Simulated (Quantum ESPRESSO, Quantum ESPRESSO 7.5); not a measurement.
# antimonene, 1 layer: a series in the field along the normal

Aim: how the results for antimonene, 1 layer change with the field along the normal.

Main program and level: Quantum ESPRESSO 7.5; plane-wave DFT, PBE, PseudoDojo fully relativistic norm-conserving pseudopotentials (geometry by pw.x at PBE-D3(BJ), GBRV ultrasoft).

**1. Starting point**

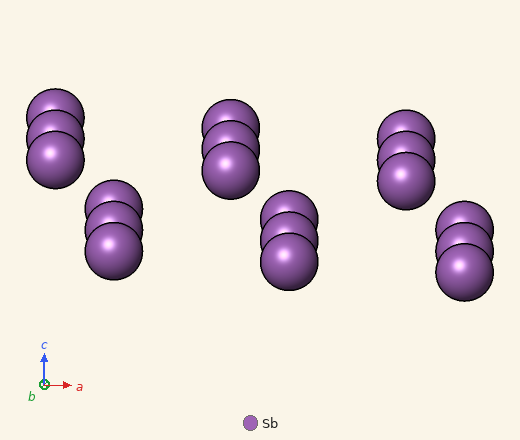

The cell as given, nearly edge on (antimony purple). 3×3×1 cells are drawn.

The cell holds 2 atoms: 2 Sb. Its edges and angles: a = 4.120 Å, b = 4.120 Å, c = 18.650 Å, α = 90.0°, β = 90.0°, γ = 120.0°. It derives from Sb. Vacuum lies along c.

Set-up: Cell and atoms are relaxed without a field with a D3(BJ) correction and then held. Sawtooth field with dipole correction, 17 Å of vacuum in the starting cell, Fermi-Dirac smearing of 0.002 Ry; bands along a path at each field. Spin-orbit coupling with fully relativistic files.

Members -0.1, 0.2 and -0.2 took the same steps and show in the table alone.

**2. Relaxing cell and ions of the reference**

What the set-up leaves free in this member is relaxed.

The input, ref.relax.in:

```
&control
  prefix = 'ref.relax'
  outdir = './out'
  pseudo_dir = './pseudo'
  nstep = 80
  forc_conv_thr = 0.0004
  calculation = 'vc-relax'
  etot_conv_thr = 1e-06
/
&system
  ibrav = 0
  nat = 2
  ntyp = 1
  ecutwfc = 50
  ecutrho = 250
  vdw_corr = 'grimme-d3'
  dftd3_version = 4
  occupations = 'smearing'
  smearing = 'fd'
  degauss = 0.004
/
&electrons
  conv_thr = 1e-09
  mixing_beta = 0.4
  electron_maxstep = 120
  mixing_mode = 'plain'
/
&ions
/
&cell
  cell_dofree = '2Dxy'
  press_conv_thr = 0.3
/
ATOMIC_SPECIES
  Sb  121.7600  sb_pbe_v1.4.uspp.F.UPF
CELL_PARAMETERS angstrom
  4.12000000000000 0.00000000000000 0.00000000000000
  -2.06000000000000 3.56802466359189 0.00000000000000
  0.00000000000000 0.00000000000000 18.65000000000000
ATOMIC_POSITIONS crystal
  Sb  0.666666666700 0.333333333300 0.455764075067
  Sb  0.333333333300 0.666666666700 0.544235924933
K_POINTS automatic
  12 12 1 0 0 0
```

Started as:

```bash
$ OMP_NUM_THREADS=1 mpirun -n 4 pw.x -nk 4 -in ref.relax.in > ref.relax.out
```

The program printed:

```text
Program PWSCF v.7.5 starts
[citation notice left out]

     Parallel version (MPI & OpenMP), running on       4 processor cores
     Number of MPI processes:                 4
     Threads/MPI process:                     1

     MPI processes distributed on     1 nodes
[...]
Current dimensions of program PWSCF are:
     Max number of different atomic species (ntypx) = 10
     Max number of k-points (npk) =  40000
     Max angular momentum in pseudopotentials (lmaxx) =  4
     Message from routine setup:
     using ibrav=0 with symmetry is DISCOURAGED, use correct ibrav instead

     K-points division:     npool     =       4
     Subspace diagonalization in iterative solution of the eigenvalue problem:
     a serial algorithm will be used

     G-vector sticks info
     --------------------
     sticks:   dense  smooth     PW     G-vecs:    dense   smooth      PW
     Sum        1039     847    241               123639    88425   13813

     Using Slab Decomposition

     bravais-lattice index     =            0
     lattice parameter (alat)  =       7.7857  a.u.
     unit-cell volume          =    1850.1226 (a.u.)^3
     number of atoms/cell      =            2
     number of atomic types    =            1
     number of electrons       =        30.00
     number of Kohn-Sham states=           19
     kinetic-energy cutoff     =      50.0000  Ry
     charge density cutoff     =     250.0000  Ry
     scf convergence threshold =      1.0E-09
     mixing beta               =       0.4000
     number of iterations used =            8  plain     mixing
     energy convergence thresh.=      1.0E-06
     force convergence thresh. =      4.0E-04
     press convergence thresh. =      3.0E-01
     Exchange-correlation=  SLA  PW   PBX  PBC
                           (   1   4   3   4   0   0   0)
     nstep                     =           80

     celldm(1)=   7.785672  celldm(2)=   0.000000  celldm(3)=   0.000000
     celldm(4)=   0.000000  celldm(5)=   0.000000  celldm(6)=   0.000000

     crystal axes: (cart. coord. in units of alat)
               a(1) = (   1.000000   0.000000   0.000000 )
               a(2) = (  -0.500000   0.866025   0.000000 )
               a(3) = (   0.000000   0.000000   4.526699 )

     reciprocal axes: (cart. coord. in units 2 pi/alat)
               b(1) = (  1.000000  0.577350 -0.000000 )
               b(2) = (  0.000000  1.154701  0.000000 )
               b(3) = (  0.000000 -0.000000  0.220912 )

     PseudoPot. # 1 for Sb read from file:
     ./pseudo/sb_pbe_v1.4.uspp.F.UPF
     Pseudo is Ultrasoft + core correction, Zval = 15.0
     Generated by new atomic code, or converted to UPF format
     Using radial grid of  891 points,  6 beta functions with:
                l(1) =   0
                l(2) =   0
                l(3) =   1
                l(4) =   1
                l(5) =   2
                l(6) =   2
     Q(r) pseudized with  8 coefficients,  rinner =    1.350   1.350   1.350
                                                       1.350   1.350

     atomic species   valence    mass     pseudopotential
     Sb               15.00   121.76000     Sb( 1.00)

     12 Sym. Ops., with inversion, found

   Cartesian axes

     site n.     atom                  positions (alat units)
         1        Sb     tau(   1) = (   0.5000000   0.2886751   2.0631068  )
         2        Sb     tau(   2) = (  -0.0000000   0.5773503   2.4635922  )

     --------------------------------------------
     DFT-D3 Dispersion Correction (3-body terms):
     --------------------------------------------
       Reference C6 values for interpolation:

         atom   Coordination number   C6
         Sb         0.000           985.88
         Sb         0.975           946.94
         Sb         1.952           896.11
         Sb         2.932           834.76

       Values used:

         atom   Coordination number  R0_AB[au]  C6      C8
         Sb         3.105            3.794    835.09  89615.96
         Sb         3.105            3.794    835.09  89615.96

         Molecular C6 ( Ry / a.u.^6 ) =      3340.35

     number of k points=    19  Fermi-Dirac smearing, width (Ry)=  0.0040
                       cart. coord. in units 2pi/alat
        k(    1) = (   0.0000000   0.0000000   0.0000000), wk =   0.0138889
        k(    2) = (   0.0000000   0.0962250   0.0000000), wk =   0.0833333
        k(    3) = (   0.0000000   0.1924501   0.0000000), wk =   0.0833333
        k(    4) = (   0.0000000   0.2886751   0.0000000), wk =   0.0833333
        k(    5) = (   0.0000000   0.3849002   0.0000000), wk =   0.0833333
        k(    6) = (   0.0000000   0.4811252   0.0000000), wk =   0.0833333
        k(    7) = (   0.0000000  -0.5773503   0.0000000), wk =   0.0416667
        k(    8) = (   0.0833333   0.1443376   0.0000000), wk =   0.0833333
        k(    9) = (   0.0833333   0.2405626   0.0000000), wk =   0.1666667
        k(   10) = (   0.0833333   0.3367877   0.0000000), wk =   0.1666667
[...]
k(   19) = (   0.3333333   0.5773503   0.0000000), wk =   0.0277778

     Dense  grid:   123639 G-vectors     FFT dimensions: (  40,  40, 180)

     Smooth grid:    88425 G-vectors     FFT dimensions: (  36,  36, 160)

     Estimated max dynamical RAM per process >     194.24 MB

     Estimated total dynamical RAM >     686.42 MB

     Check: negative core charge=   -0.000003

     Initial potential from superposition of free atoms

     starting charge      28.0000, renormalised to      30.0000

     negative rho (up, down):  2.800E-04 0.000E+00
     Starting wfcs are   18 randomized atomic wfcs +    1 random wfcs

     total cpu time spent up to now is        3.0 secs

     per-process dynamical memory:    91.4 Mb

     Self-consistent Calculation

     iteration #  1     ecut=    50.00 Ry     beta= 0.40
     Davidson diagonalization with overlap
     ethr =  1.00E-02,  avg # of iterations =  8.4

     negative rho (up, down):  6.537E-06 0.000E+00

     total cpu time spent up to now is        5.0 secs

     total energy              =    -369.62658782 Ry
     estimated scf accuracy    <       2.26151167 Ry

     iteration #  2     ecut=    50.00 Ry     beta= 0.40
[...]
negative rho (up, down):  2.264E-06 0.000E+00

[...]
total energy              =    -369.90471218 Ry
     estimated scf accuracy    <       0.12221352 Ry

     iteration #  3     ecut=    50.00 Ry     beta= 0.40
[...]
negative rho (up, down):  2.093E-05 0.000E+00

[...]
-0.00000000  -0.00000000  -0.00000793           -0.00       -0.00       -1.17

     Energy error            =      1.0E-04 Ry
     Gradient error          =      3.3E-03 Ry/Bohr
     Cell gradient error     =      3.2E+00 kbar

     number of scf cycles    =   2
     number of bfgs steps    =   1

     enthalpy           old  =    -369.9265082875 Ry
     enthalpy           new  =    -369.9266112372 Ry

     CASE: enthalpy          _new < enthalpy          _old

     new trust radius        =       0.0061485623 bohr
     new conv_thr            =            8.2E-11 Ry

     new unit-cell volume =   1845.19459 a.u.^3 (   273.42963 Ang^3 )
     density =      1.47890 g/cm^3

CELL_PARAMETERS (angstrom)
   4.114509337  -0.000000000   0.000000000
  -2.057254668   3.563269610   0.000000000
   0.000000000   0.000000000  18.650000000

ATOMIC_POSITIONS (crystal)
Sb               0.6666666667        0.3333333333        0.4560494723
Sb               0.3333333333        0.6666666667        0.5439505277

[...]
NEW-OLD atomic charge density approx. for the potential
     New effective cutoffs (rho, wfc):  250.51   50.13

     Check: negative core charge=   -0.000003

     negative rho (up, down):  7.339E-05 0.000E+00

     total cpu time spent up to now is       33.6 secs

     per-process dynamical memory:    98.1 Mb

     Self-consistent Calculation

     iteration #  1     ecut=    50.00 Ry     beta= 0.40
     Davidson diagonalization with overlap
     ethr =  1.00E-06,  avg # of iterations =  4.0

     Threshold (ethr) on eigenvalues was too large:
     Diagonalizing with lowered threshold

     Davidson diagonalization with overlap
     ethr =  2.51E-09,  avg # of iterations =  3.9

     negative rho (up, down):  7.389E-05 0.000E+00

     total cpu time spent up to now is       37.8 secs

     total energy              =    -369.92668643 Ry
     estimated scf accuracy    <       0.00000080 Ry

[...]
iteration #  5     ecut=    50.00 Ry     beta= 0.40
[...]
negative rho (up, down):  7.529E-05 0.000E+00

[...]
End of self-consistent calculation

[...]
the Fermi energy is    -1.0419 ev

!    total energy              =    -369.92668649 Ry
     estimated scf accuracy    <          3.8E-11 Ry
     smearing contrib. (-TS)   =      -0.00000005 Ry
     internal energy E=F+TS    =    -369.92668645 Ry

     The total energy is F=E-TS. E is the sum of the following terms:
     one-electron contribution =   -1031.63446520 Ry
     hartree contribution      =     520.38646776 Ry
     xc contribution           =     -88.01535766 Ry
     ewald contribution        =     229.37066342 Ry
     DFT-D3 Dispersion         =      -0.03399476 Ry

     convergence has been achieved in   5 iterations

     negative rho (up, down):  7.529E-05 0.000E+00

     Forces acting on atoms (cartesian axes, Ry/au):

     atom    1 type  1   force =     0.00000000    0.00000000    0.00131097
     atom    2 type  1   force =     0.00000000    0.00000000   -0.00131097

     Total force =     0.001854     Total SCF correction =     0.000000

     Computing stress (Cartesian axis) and pressure

     negative rho (up, down):  7.529E-05 0.000E+00
          total   stress  (Ry/bohr**3)                   (kbar)     P=       -2.14
  -0.00001952   0.00000000   0.00000000           -2.87        0.00        0.00
   0.00000000  -0.00001952   0.00000000            0.00       -2.87        0.00
   0.00000000   0.00000000  -0.00000459            0.00        0.00       -0.67

     Energy error            =      7.5E-05 Ry
     Gradient error          =      1.3E-03 Ry/Bohr
     Cell gradient error     =      2.9E+00 kbar

     number of scf cycles    =   3
     number of bfgs steps    =   2

     enthalpy           old  =    -369.9266112372 Ry
     enthalpy           new  =    -369.9266864909 Ry

     CASE: enthalpy          _new < enthalpy          _old

     new trust radius        =       0.0092228435 bohr
     new conv_thr            =            3.3E-11 Ry

     new unit-cell volume =   1841.23498 a.u.^3 (   272.84287 Ang^3 )
     density =      1.48208 g/cm^3

CELL_PARAMETERS (angstrom)
   4.110092292  -0.000000000   0.000000000
  -2.055046146   3.559444337   0.000000000
   0.000000000   0.000000000  18.650000000

ATOMIC_POSITIONS (crystal)
Sb               0.6666666667        0.3333333333        0.4561746686
Sb               0.3333333333        0.6666666667        0.5438253314

[...]
NEW-OLD atomic charge density approx. for the potential
     New effective cutoffs (rho, wfc):  250.97   50.23

     Check: negative core charge=   -0.000003

     negative rho (up, down):  7.508E-05 0.000E+00

     total cpu time spent up to now is       45.6 secs

     per-process dynamical memory:    98.1 Mb

[...]
!    total energy              =    -369.92676014 Ry
[...]
Total force =     0.001229     Total SCF correction =     0.000011
[...]
number of bfgs steps    =   3
[...]
new trust radius        =       0.0138342653 bohr
[...]
!    total energy              =    -369.92682978 Ry
[...]
Total force =     0.004381     Total SCF correction =     0.000039
[...]
number of bfgs steps    =   4
[...]
new trust radius        =       0.0207513979 bohr
[...]
!    total energy              =    -369.92690164 Ry
[...]
Total force =     0.007170     Total SCF correction =     0.000045
[...]
number of bfgs steps    =   5
[...]
new trust radius        =       0.0258476027 bohr
[...]
!    total energy              =    -369.92698195 Ry
[...]
Total force =     0.007989     Total SCF correction =     0.000039
[...]
number of bfgs steps    =   6
[...]
new trust radius        =       0.0284323630 bohr
[...]
!    total energy              =    -369.92706768 Ry
[...]
Total force =     0.005979     Total SCF correction =     0.000037
[...]
number of bfgs steps    =   7
[...]
new trust radius        =       0.0131103106 bohr
[...]
!    total energy              =    -369.92711005 Ry
[...]
Total force =     0.002045     Total SCF correction =     0.000009
[...]
number of bfgs steps    =   8
[...]
new trust radius        =       0.0031498247 bohr
[...]
!    total energy              =    -369.92711651 Ry
[...]
Total force =     0.000243     Total SCF correction =     0.000006
[...]
number of bfgs steps    =   9
[...]
new trust radius        =       0.0024715728 bohr
[...]
!    total energy              =    -369.92711682 Ry
[...]
Total force =     0.000012     Total SCF correction =     0.000003
[...]
Self-consistent Calculation

     iteration #  1     ecut=    50.00 Ry     beta= 0.40
     Davidson diagonalization with overlap
     c_bands:  1 eigenvalues not converged
     c_bands:  1 eigenvalues not converged
     c_bands:  1 eigenvalues not converged
     ethr =  1.00E-06,  avg # of iterations = 19.8

     negative rho (up, down):  4.181E-06 0.000E+00

     total cpu time spent up to now is      154.0 secs

     total energy              =    -369.58981188 Ry
     estimated scf accuracy    <       2.31873977 Ry

[...]
iteration #  7     ecut=    50.00 Ry     beta= 0.40
[...]
[key lines of the parts left out:]
total energy              =    -369.92701362 Ry
the Fermi energy is    -0.8918 ev
```

Wall time 2.9 min (4 MPI ranks of Intel Xeon 6975P-C (Granite Rapids), shared host); peak memory 0.87 GiB.

Relaxation path:

| step | energy less that of the first step (eV) | largest force (eV/Å) | volume (Å³) |
| --- | --- | --- | --- |
| 1 | 0.0000 | 0.1437 | 274.16 |
| 2 | -0.0014 | 0.0847 | 273.82 |
| 3 | -0.0024 | 0.0337 | 273.43 |
| 4 | -0.0034 | 0.0223 | 272.84 |
| 5 | -0.0044 | 0.0796 | 271.96 |
| 6 | -0.0054 | 0.1304 | 270.65 |
| 7 | -0.0064 | 0.1452 | 269.01 |
| 8 | -0.0076 | 0.1087 | 267.22 |
| 9 | -0.0082 | 0.0372 | 266.40 |
| 10 | -0.0083 | 0.0044 | 266.60 |
| 11 | -0.0083 | 0.0002 | 266.75 |
| 12 | -0.0069 | 0.0016 | 266.75 |

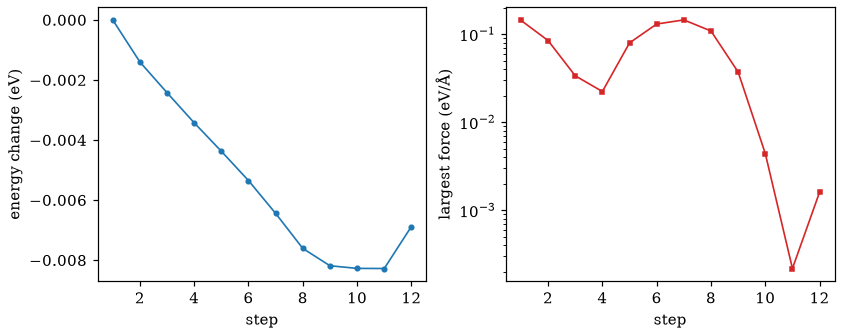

Energy and largest force along the relaxation.

| cell as run | before | after | change |
| --- | --- | --- | --- |
| a (Å) | 4.120 | 4.064 | -1.4 % |
| b (Å) | 4.120 | 4.064 | -1.4 % |

The relaxed structure:

```xyz
2
Lattice="4.0639 0.0000 0.0000 -2.0320 3.5195 0.0000 0.0000 0.0000 18.6500" Properties=species:S:1:pos:R:3
Sb    2.0320    1.1732    8.4980
Sb    0.0000    2.3463   10.1520
```

 The last row is no step: it is a fresh SCF in the final cell with a new plane-wave basis, +1 meV from the row before.

This step gave:

* free energy: -5033.1134 eV
* Fermi energy: -0.8917 eV

[end of part 1 of 4]

[Logs are printed without paths, hosts, clocks, repeated set-up lines and the standing remarks that a program may print on its own settings, such as how far it seeks lower states.]

[Hosts, paths, dates, database ids (printed as entryN), source tags and the programs' standing remarks are cut or masked in the printed files.]

[Maps of the electrostatic potential energy from the unnamed code leave out the sawtooth potential of an applied field or a dipole correction, so their vacuum need not be flat; planar profiles and work functions include it.]
